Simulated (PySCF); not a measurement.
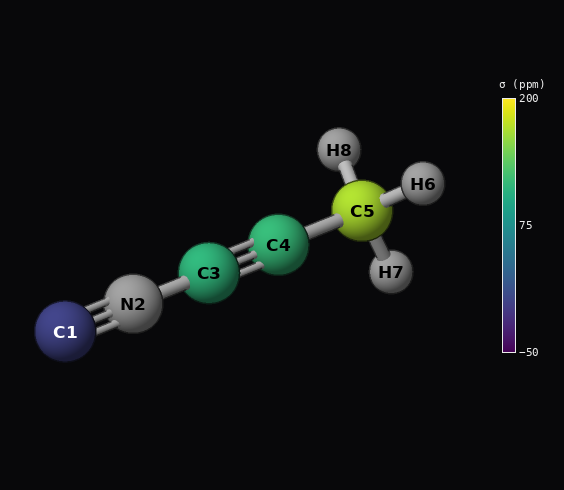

Atoms are coloured by their isotropic NMR shieldings (C only, the others grey). Computed geometry: PBE0-D3(BJ)/def2-TZVP optimisation. No frequency run is at hand to confirm it as a minimum. Method: GIAO WP04/pcSseg-2 NMR shielding, non-relativistic, IEF-PCM chloroform (PySCF 2.14.0).

> Which C atom is the most shielded (lowest chemical shift)?

C5 (169.3 ppm).

> Which C atom is the least shielded (highest chemical shift)?

C1 (−0.1 ppm).

> How wide is the range of C shifts?

169.4 ppm.

Give the isotropic NMR shieldings of the C atoms atom by atom.

```
atom  σ (ppm)
  C1     −0.1
  C3    113.6
  C4    117.9
  C5    169.3
```

Cost: the WP04/pcSseg-2 NMR shielding run behind this (8 atoms in its input) took 11 s of wall time on one thread of Arm Neoverse V2, with a peak memory of 0.86 GiB. The host was shared with other jobs, which can slow a run.
